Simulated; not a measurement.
Ti₂₂In₂O₄₈: geometry relaxation (part 1 of 3)

- system: Ti₂₂In₂O₄₈ (defect cell, 72 atoms in the cell)
- method: DFT, PBEsol, PAW, plane waves

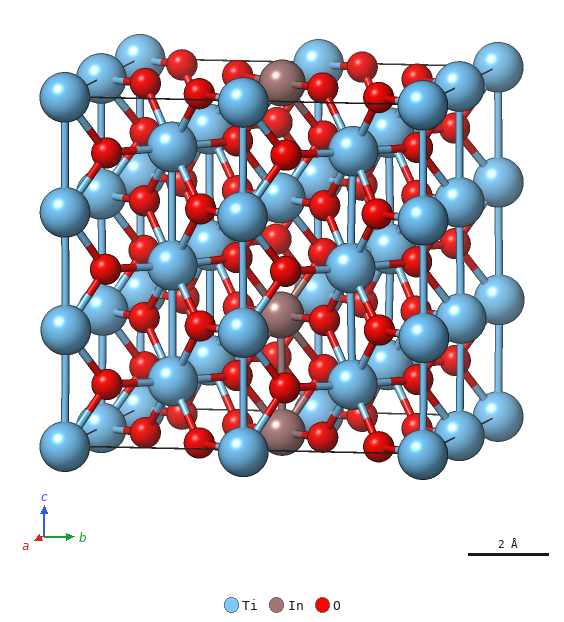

The starting structure (ball-and-stick view of the cell of the calculation, seen slightly off an axis).

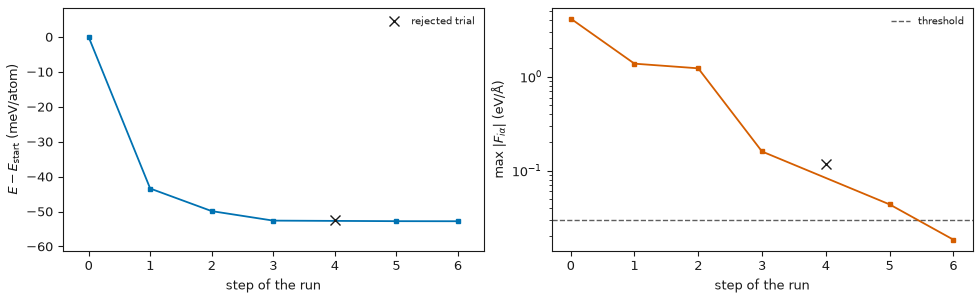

Progress of the relaxation, step by step (the first geometry is step 0 here and step 1 in the log).

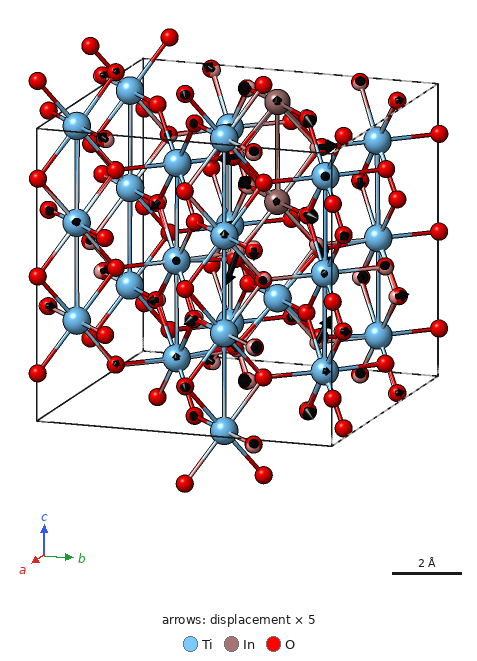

Start (faint) and end (solid) with the displacements as black arrows, magnified 5 times (ball-and-stick view of the cell of the calculation (origin shifted), with bonded neighbours outside it, seen slightly off an axis). The largest moves, 0.21 Å, are those of O57 and O66. Largest moves by element: O 0.21 Å, In 0.06 Å, Ti 0.05 Å. The cell stays as it was. Distances before and after: In23–O66 1.879 → 2.097 Å, In23–O34 1.914 → 2.100 Å, Ti17–O55 1.954 → 1.809 Å, In24–O65 1.954 → 2.096 Å. Among the angles that change: O57–Ti10–O66 80.6° → 92.3°, Ti10–O66–Ti16 129.2° → 140.4°, Ti10–O57–Ti19 129.4° → 140.6°. After 6 geometry steps the energy has fallen by 52.8 meV per atom. The largest force component goes from 4.2 to 0.018 eV/Å. The line search rejected the trial step at point 4 (counted from 0) and went back. (Atoms are counted from 1 in the order of the input.)

The input that produced these results follows, with the program's output.

### Input file
```yaml
crystal:
  lattice:
    - [9.182828, 0.000000, 0.000000]
    - [0.000000, 9.182828, 0.000000]
    - [0.000000, 0.000000, 8.816612]
  atoms:
    - { symbol: Ti, position: [0.004208, 0.002700, 0.998622] }
    - { symbol: Ti, position: [0.998595, 0.004299, 0.332115] }
    - { symbol: Ti, position: [0.000262, 0.002381, 0.668865] }
    - { symbol: Ti, position: [0.998536, 0.500090, 0.994666] }
    - { symbol: Ti, position: [0.002686, 0.500933, 0.336452] }
    - { symbol: Ti, position: [0.000345, 0.498159, 0.667726] }
    - { symbol: Ti, position: [0.503141, 0.999179, 0.997850] }
    - { symbol: Ti, position: [0.500229, 0.003543, 0.333474] }
    - { symbol: Ti, position: [0.500206, 0.998272, 0.665953] }
    - { symbol: Ti, position: [0.498901, 0.497874, 0.666814] }
    - { symbol: Ti, position: [0.249839, 0.248879, 0.169296] }
    - { symbol: Ti, position: [0.252019, 0.250573, 0.497834] }
    - { symbol: Ti, position: [0.252107, 0.247571, 0.830996] }
    - { symbol: Ti, position: [0.252142, 0.745904, 0.167652] }
    - { symbol: Ti, position: [0.248098, 0.753623, 0.498996] }
    - { symbol: Ti, position: [0.250644, 0.748835, 0.832567] }
    - { symbol: Ti, position: [0.748294, 0.250164, 0.164295] }
    - { symbol: Ti, position: [0.751649, 0.249641, 0.496035] }
    - { symbol: Ti, position: [0.754955, 0.249625, 0.835017] }
    - { symbol: Ti, position: [0.748277, 0.751822, 0.165768] }
    - { symbol: Ti, position: [0.752989, 0.746733, 0.499839] }
    - { symbol: Ti, position: [0.747345, 0.753777, 0.833217] }
    - { symbol: In, position: [0.501593, 0.504228, 0.996292], spin: 0.167 }
    - { symbol: In, position: [0.498100, 0.499628, 0.331779], spin: 0.167 }
    - { symbol: O, position: [0.148570, 0.149813, 0.001742] }
    - { symbol: O, position: [0.151740, 0.156655, 0.333683] }
    - { symbol: O, position: [0.152950, 0.150120, 0.668873] }
    - { symbol: O, position: [0.145610, 0.652714, 0.006630] }
    - { symbol: O, position: [0.156028, 0.655205, 0.334283] }
    - { symbol: O, position: [0.155005, 0.653882, 0.669473] }
    - { symbol: O, position: [0.649183, 0.152923, 0.003436] }
    - { symbol: O, position: [0.655593, 0.151155, 0.333357] }
    - { symbol: O, position: [0.651863, 0.150883, 0.667506] }
    - { symbol: O, position: [0.651561, 0.648810, 0.001943], spin: 0.167 }
    - { symbol: O, position: [0.651527, 0.653764, 0.336759], spin: 0.167 }
    - { symbol: O, position: [0.651725, 0.654301, 0.665013] }
    - { symbol: O, position: [0.349119, 0.347711, 0.998060], spin: 0.167 }
    - { symbol: O, position: [0.345836, 0.348788, 0.334480], spin: 0.167 }
    - { symbol: O, position: [0.345790, 0.346322, 0.667347] }
    - { symbol: O, position: [0.345832, 0.848089, 0.998194] }
    - { symbol: O, position: [0.347952, 0.845894, 0.334101] }
    - { symbol: O, position: [0.350161, 0.848252, 0.666130] }
    - { symbol: O, position: [0.852569, 0.346358, 0.000439] }
    - { symbol: O, position: [0.845490, 0.347671, 0.334850] }
    - { symbol: O, position: [0.846491, 0.348949, 0.670128] }
    - { symbol: O, position: [0.846976, 0.846278, 0.000414] }
    - { symbol: O, position: [0.848523, 0.848631, 0.334671] }
    - { symbol: O, position: [0.848976, 0.842437, 0.667334] }
    - { symbol: O, position: [0.099305, 0.402327, 0.165895] }
    - { symbol: O, position: [0.093096, 0.401123, 0.502456] }
    - { symbol: O, position: [0.096486, 0.404803, 0.836764] }
    - { symbol: O, position: [0.097095, 0.902422, 0.167040] }
    - { symbol: O, position: [0.096947, 0.902222, 0.501657] }
    - { symbol: O, position: [0.097809, 0.900654, 0.832338] }
    - { symbol: O, position: [0.595405, 0.398143, 0.166584], spin: 0.167 }
    - { symbol: O, position: [0.598192, 0.398227, 0.504551], spin: 0.167 }
    - { symbol: O, position: [0.599449, 0.399826, 0.838810], spin: 0.167 }
    - { symbol: O, position: [0.599956, 0.903421, 0.167214] }
    - { symbol: O, position: [0.596459, 0.899314, 0.503949] }
    - { symbol: O, position: [0.602341, 0.903306, 0.831796] }
    - { symbol: O, position: [0.403284, 0.099808, 0.163979] }
    - { symbol: O, position: [0.402657, 0.097641, 0.497220] }
    - { symbol: O, position: [0.400588, 0.100246, 0.834307] }
    - { symbol: O, position: [0.400543, 0.599132, 0.167198], spin: 0.167 }
    - { symbol: O, position: [0.400859, 0.598579, 0.499824], spin: 0.167 }
    - { symbol: O, position: [0.404563, 0.598734, 0.836547], spin: 0.167 }
    - { symbol: O, position: [0.902219, 0.098826, 0.167779] }
    - { symbol: O, position: [0.905658, 0.095549, 0.497858] }
    - { symbol: O, position: [0.899339, 0.097698, 0.830472] }
    - { symbol: O, position: [0.905144, 0.595934, 0.169527] }
    - { symbol: O, position: [0.902013, 0.597741, 0.503026] }
    - { symbol: O, position: [0.904256, 0.599263, 0.835999] }
  symmetry: { detect: false }
kpoints:
  mp_grid: { grid: [1, 1, 1], shift: [0.25, 0.25, 0.25] }
hamiltonian:
  xc: pbesol
magnetization:
  spin_polarized: true
scf:
  occupations: { method: fermi_dirac, width: 0.01 }
relax:
  f_tol: 0.03
  max_steps: 80
  escape_saddle: false
  adjacent_minimum: "off"
output:
  forces: true
  eigenvalues: true
  populations: true
```

Run as:
```bash
dft run in.yaml --threads 16 --pin off --max-ram 34200MiB --runs-dir r --events-out ev --progress --plain
```

### Output
```
Pseudopotentials: kind: paw
Functional definition: PBEsol
  exchange = pbesol_x
  correlation = pbesol_c
Crystal: 72 atoms, lattice volume = 743.455 Å³
Basis set: ecut = 420 eV, 14577 PW (Γ), exchange–correlation on 128×128×120 points (8 copies of the dense FFT grid, shifted against one another)
Bands: 363, of which v1, the nominal top of the filled ones, is band 289 counted from 1 (288 counted from 0)
Symmetry: 1 space group operations
k-points: 1
Non-local potential: Ti, projectors of the file, l = 0: 3, l = 1: 2, l = 2: 3, l = 3: 1
Non-local potential: In, projectors of the file, l = 0: 2, l = 1: 2, l = 2: 2, l = 3: 2
Non-local potential: O, projectors of the file, l = 0: 2, l = 1: 2, l = 2: 1
PAW form: soft (Blöchl's): semilocal exchange-correlation on the pseudo side does not see the compensation charge
PAW frozen core: Ti, regenerated for the run's functional, and the local potential with it (the file was generated under x = pbe(κ = 0.804, μ = 0.2195149727645171), c = pbe(β = 0.06672455060314922))
PAW frozen core: In, regenerated for the run's functional, and the local potential with it (the file was generated under x = pbe(κ = 0.804, μ = 0.2195149727645171), c = pbe(β = 0.06672455060314922))
PAW frozen core: O, regenerated for the run's functional, and the local potential with it (the file was generated under x = pbe(κ = 0.804, μ = 0.2195149727645171), c = pbe(β = 0.06672455060314922))
PAW one-centre angular grid: Ti, 590 points (default); XC on 64 Gauss nodes
PAW one-centre angular grid: In, 590 points (default); XC on 64 Gauss nodes
PAW one-centre angular grid: O, 110 points (default); XC on 64 Gauss nodes
Initial density: superposition of atomic densities (chi_scale 0.1, normalization cell, long waves kept (reshape's long-wave potential 0.03 eV rms))
Starting moments: Σ|m| = 2.004 μB on 12 of 72 sites
Initial wavefunctions: pseudopotential atomic-orbital guess
Functional: x = pbesol(κ = 0.804, μ = 0.12345679012345678), c = pbesol(β = 0.046)
SCF iter   1: F=—  HF=-92466.787662 eV  |F-HF|=—  |Δ(HF+E_count)|=         —  Δρ=3.32e-2 (↑3.20e-2 ↓3.32e-2)  dr2=4.13e1  dr2_m=1.55e-1  M=1.992 μB ∫|m|=2.268 μB  β_m=0.30  ethr=3.10e-3  ⟨swp⟩=5.0  Hψ=2566  notcnv=0  defer=14
Mixer restart at iter 1: flushing history
preconditioner: auto → Resta (q_TF=auto, 2.616 Å⁻¹)  ε∞=8.5  [insulator: Δε(μ)=0.109 eV  Ē_g=9.944 eV  σ=0.010 eV  W_gap=0.99  n_scr=234 (ndim 8)  ℏωp=27.3 eV  f_vac=0.000  D(μ)=0.83/eV (n_scr^D=0)  ε∞_Penn≈8.5]
spin=Collinear: Resta preconditioning applied to the charge; magnetization (m = ρ↑ − ρ↓) channel mixes plain (no charge-response kernel on spin).
SCF iter   2: F=—  HF=-92464.405126 eV  |F-HF|=—  |Δ(HF+E_count)|=    2.38e0  Δρ=2.15e-2 (↑2.12e-2 ↓2.15e-2)  dr2=1.41e1  dr2_m=8.87e-2  M=1.998 μB ∫|m|=2.249 μB  β_m=0.47  ethr=3.10e-3  ⟨swp⟩=2.0  Hψ=851  notcnv=0  defer=132
SCF iter   3: F=—  HF=-92477.261595 eV  |F-HF|=—  |Δ(HF+E_count)|=    1.29e1  Δρ=1.24e-2 (↑1.07e-2 ↓1.24e-2)  dr2=3.84e0  dr2_m=3.16e-2  M=1.532 μB ∫|m|=1.865 μB  β_m=0.65  ethr=2.44e-3  ⟨swp⟩=2.0  Hψ=1108  notcnv=0  defer=127
SCF iter   4: F=—  HF=-92480.994981 eV  |F-HF|=—  |Δ(HF+E_count)|=    3.73e0  Δρ=8.33e-3 (↑6.77e-3 ↓8.33e-3)  dr2=2.05e0  dr2_m=6.70e-2  M=0.555 μB ∫|m|=1.070 μB  β_m=0.82  ethr=6.64e-4  ⟨swp⟩=2.0  Hψ=1203  notcnv=0  defer=127
SCF iter   5: F=—  HF=-92481.195746 eV  |F-HF|=—  |Δ(HF+E_count)|=   2.01e-1  Δρ=4.93e-3 (↑4.24e-3 ↓4.93e-3)  dr2=5.94e-1  dr2_m=8.40e-3  M=0.264 μB ∫|m|=0.692 μB  β_m=0.79  ethr=3.55e-4  ⟨swp⟩=2.0  Hψ=1347  notcnv=0  defer=128
SCF iter   6: F=—  HF=-92481.125782 eV  |F-HF|=—  |Δ(HF+E_count)|=   7.00e-2  Δρ=2.93e-3 (↑2.93e-3 ↓2.62e-3)  dr2=2.12e-1  dr2_m=2.60e-3  M=0.050 μB ∫|m|=0.706 μB  β_m=0.68  ethr=1.03e-4  ⟨swp⟩=2.5  Hψ=1190  notcnv=0  defer=124
SCF iter   7: F=—  HF=-92481.129670 eV  |F-HF|=—  |Δ(HF+E_count)|=         —  Δρ=1.54e-3 (↑9.36e-4 ↓1.54e-3)  dr2=3.45e-2  dr2_m=4.62e-3  M=0.071 μB ∫|m|=0.863 μB  β_m=0.68  ethr=3.67e-5  ⟨swp⟩=2.0  Hψ=1276  notcnv=0  defer=124
SCF iter   8: F=—  HF=-92481.137708 eV  |F-HF|=—  |Δ(HF+E_count)|=   8.04e-3  Δρ=6.59e-4 (↑6.59e-4 ↓6.40e-4)  dr2=7.83e-3  dr2_m=1.43e-3  M=0.059 μB ∫|m|=0.936 μB  β_m=0.81  ethr=5.97e-6  ⟨swp⟩=2.0  Hψ=1091  notcnv=0  defer=124
SCF iter   9: F=—  HF=-92481.141030 eV  |F-HF|=—  |Δ(HF+E_count)|=   3.32e-3  Δρ=6.32e-4 (↑5.07e-4 ↓6.32e-4)  dr2=7.45e-3  dr2_m=5.77e-4  M=0.049 μB ∫|m|=1.016 μB  β_m=0.73  ethr=1.35e-6  ⟨swp⟩=2.0  Hψ=1179  notcnv=0  defer=129
SCF iter  10: F=—  HF=-92481.140602 eV  |F-HF|=—  |Δ(HF+E_count)|=   4.28e-4  Δρ=1.68e-4 (↑1.68e-4 ↓1.33e-4)  dr2=4.49e-4  dr2_m=4.59e-5  M=0.039 μB ∫|m|=1.059 μB  β_m=0.75  ethr=1.29e-6  ⟨swp⟩=2.0  Hψ=1088  notcnv=0  defer=129
SCF iter  11: F=—  HF=-92481.140640 eV  |F-HF|=—  |Δ(HF+E_count)|=   3.78e-5  Δρ=9.15e-5 (↑9.15e-5 ↓7.98e-5)  dr2=1.65e-4  dr2_m=1.20e-5  M=0.036 μB ∫|m|=1.073 μB  β_m=0.73  ethr=7.77e-8  ⟨swp⟩=2.0  Hψ=1298  notcnv=0  defer=129
SCF iter  12: F=—  HF=-92481.140630 eV  |F-HF|=—  |Δ(HF+E_count)|=   1.05e-5  Δρ=3.89e-5 (↑2.89e-5 ↓3.89e-5)  dr2=2.75e-5  dr2_m=1.77e-6  M=0.036 μB ∫|m|=1.079 μB  β_m=0.66  ethr=2.85e-8  ⟨swp⟩=2.0  Hψ=1053  notcnv=0  defer=129
SCF iter  13: F=—  HF=-92481.140630 eV  |F-HF|=—  |Δ(HF+E_count)|=   5.89e-9  Δρ=1.73e-5 (↑1.47e-5 ↓1.73e-5)  dr2=3.83e-6  dr2_m=7.21e-7  M=0.035 μB ∫|m|=1.082 μB  β_m=0.69  ethr=4.77e-9  ⟨swp⟩=2.0  Hψ=1024  notcnv=0  defer=129
SCF iter  14: F=—  HF=-92481.140631 eV  |F-HF|=—  |Δ(HF+E_count)|=   1.57e-6  Δρ=1.10e-5 (↑8.62e-6 ↓1.10e-5)  dr2=1.88e-6  dr2_m=1.48e-7  M=0.035 μB ∫|m|=1.085 μB  β_m=0.72  ethr=6.63e-10  ⟨swp⟩=8.0  Hψ=2936  notcnv=0
SCF iter  15: F=-92481.140631 eV  HF=-92481.140631 eV  |F-HF|=6.83e-7  |Δ(HF+E_count)|=   8.88e-9  Δρ=6.29e-6 (↑6.29e-6 ↓4.10e-6)  dr2=8.10e-7  dr2_m=2.53e-8  M=0.035 μB ∫|m|=1.085 μB  ethr=3.25e-10  ⟨swp⟩=3.0  Hψ=1435  notcnv=0
WARN: the starting moments were not kept: 3 of 12 ended reversed and 8 kept their direction, counting a site from 0.1 of the cell's largest site moment. The largest reversed, site 36 (counted from 0, in the order of the report's site_moments_mub), started with +0.167 μB and closes at -3.6e-2 μB in its sphere. The net magnetisation is 3.4e-2 μB in size, at most 0.1 of the 2.004 μB that the starting
SCF 1 converged in 15 iterations: F = -92481.140631 eV  dr2 = 8.10e-7
  greatest PAW one-centre occupation: 0.999 electrons in one spin orbital (limit 2), on the Ti atom at site 3 (counted from 0), in its partial waves of l = 0
relax step   1: F+E_penalty+E_count = -92481.14063059 eV  Δ(F+E_penalty+E_count) = +0.000e0 eV  max|allowed force component| = 4.153e0 eV/Å  Δτ_max = 0.0000 Å  (15 SCF iters, dr2 threshold 2.25e-5 eV, accepted)
Initial density: handed on by an earlier stage of this run
Starting moments: Σ|m| = 2.004 μB on 12 of 72 sites; this step starts from the density that it was given
Initial wavefunctions: those handed on with the density
iter 1 solved again at ethr=7.52e-5 eV; its pass at ethr=3.10e-3 eV (dr2=4.34e-1 eV) is discarded
```
